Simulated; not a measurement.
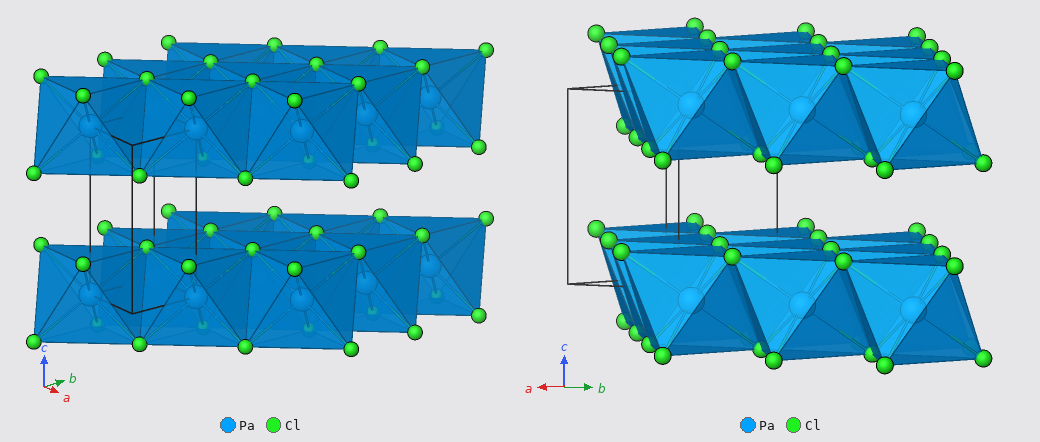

Polyhedra are drawn about Pa (bonds: Cl–Pa below 3.4 Å); other atoms are plain spheres. Two views of the same piece.

PaCl2 (space group P-3m1, No. 164): the input geometry of an electronic-structure calculation (not necessarily at equilibrium); the starting structure was generated, so it need not be a known form of this composition.

Sharing among the drawn polyhedra:

```tsv
site	polyhedron	corner-sharing neighbours	edge-sharing	face-sharing	bond (Å)
Pa	PaCl6 octahedron	0	6	0	3.00
```

They form layers of edge-sharing octahedra parallel to (001).

A run of the PBEsol single point behind this took 2.9 s (wall time) on 4 threads of Intel Xeon Platinum 8488C (Sapphire Rapids). Shared host; development build.
